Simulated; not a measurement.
**Cl2F3HSi2 (SMILES F[Si](F)(F)[SiH](Cl)Cl): density, localisation and related maps**

The calculation's input:

```
crystal:
  periodic: [false, false, false]
  atoms:
    - {symbol: F, position_ang: [0.671874, -1.093906, 1.925900]}
    - {symbol: Si, position_ang: [0.859506, -0.726712, 0.402624]}
    - {symbol: F, position_ang: [2.234477, 0.029156, 0.253046]}
    - {symbol: F, position_ang: [0.960268, -2.079427, -0.403838]}
    - {symbol: Si, position_ang: [-0.908657, 0.586037, -0.371590]}
    - {symbol: Cl, position_ang: [-0.937225, 2.304468, 0.728180]}
    - {symbol: Cl, position_ang: [-0.563625, 0.998463, -2.339882]}
    - {symbol: H, position_ang: [-2.224417, -0.075180, -0.250341]}
basis:
  gaussian: {orbitals: def2-TZVPP}
hamiltonian: {xc: pbe0, dispersion: d4}
output: {orbitals: {seedname: orbitals}}
```

Launched as:

```sh
dft run in.yaml --threads 2 --pin off --events-out ev --progress --plain --max-ram 32768MiB --backend cuda --devices 0, --max-vram 18GiB
```

Geometry: PBE0-D4/def2-TZVP.

The calculation used RKS PBE0-D4/def2-TZVPP.

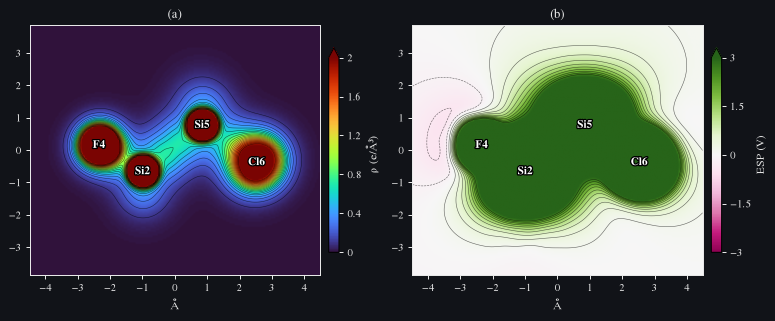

Figure 1. (a) total electron density; (b) molecular electrostatic potential on the plane of atoms Si2, Si5 and Cl6.

Question: Interpret the plot.

Answer:
- Atoms in the plane: Si, F and Cl.
- Si–F (1.58 Å): ρ is about 1.2 e/Å³ halfway.
- Si–Cl (2.04 Å): ρ is about 0.93 e/Å³ halfway.
- Si–Si (2.33 Å): ρ at the midpoint is about 0.7 e/Å³.
- In this plane, outside the dense part of the molecule, the potential is most negative (−0.5 V) near F4.

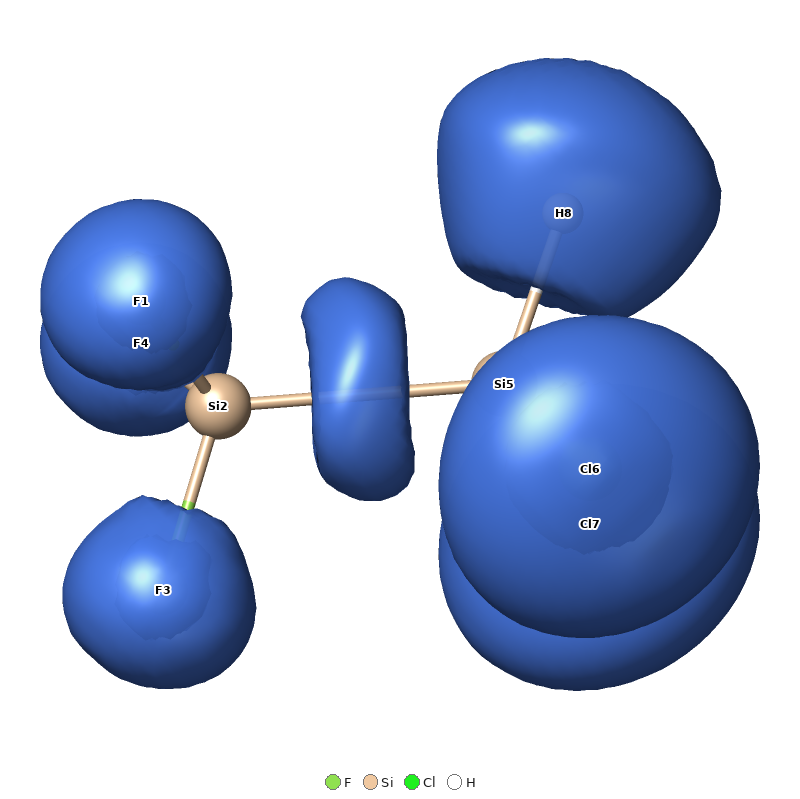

Figure 2. Isosurface of the electron localisation function at 0.75 (blue), seen from one side. Only the valence region is drawn (cores and ρ < 0.01 e/Å³ removed).

Question: Identify the bonds, lone pairs and shells in this picture.

Answer: The surface consists of one region between bonded Si–Si atoms (shared pairs), one region around a hydrogen nucleus, two regions on Cl in which the atom's valence shell and bonds are merged and three regions wrapped around F (its lone pairs, merged into a ring or cap). Along the contacts the grid gives the following. Si–F (1.58 Å): the ELF peaks at about 0.85 in the valence shell of F, 0.6 Å from its nucleus, and is about 0.45 at the midpoint. Si–Cl (2.04 Å): the ELF peaks at about 0.85 between the atoms: a shared but strongly polarised pair.

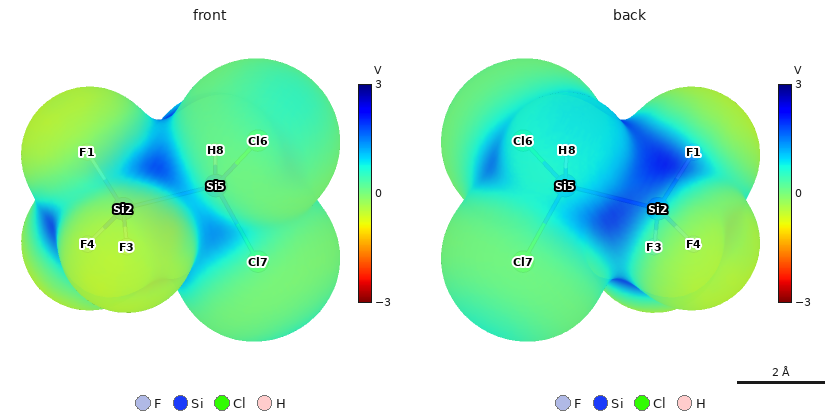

Figure 3. The molecular electrostatic potential painted on the density surface at 0.002 e/bohr³, seen from the front and from behind; the colour scale runs from red (negative) to blue (positive).

Question: Where is the surface potential most negative and most positive?

Answer: The most negative region (about −0.5 V, or −12 kcal/mol for a unit charge) lies over F1, F3 and F4, the most positive (about +2.0 V, or +46 kcal/mol for a unit charge) over Si2. Cl6 shows a σ-hole: about +0.6 V, or +14 kcal/mol for a unit charge at the tip opposite its bond, against about +0.1 V on its flanks. Cl7 shows a σ-hole: about +0.5 V, or +12 kcal/mol for a unit charge at the tip opposite its bond, against about +0.1 V on its flanks.

Timing: the PBE0-D4/def2-TZVPP single point behind this (8 atoms in its input) took 6.5 s (wall time) on one NVIDIA H100 GPU, with 2 threads of AMD EPYC 7R13. The host and GPU were shared, so the time is rough. The program was a development build.
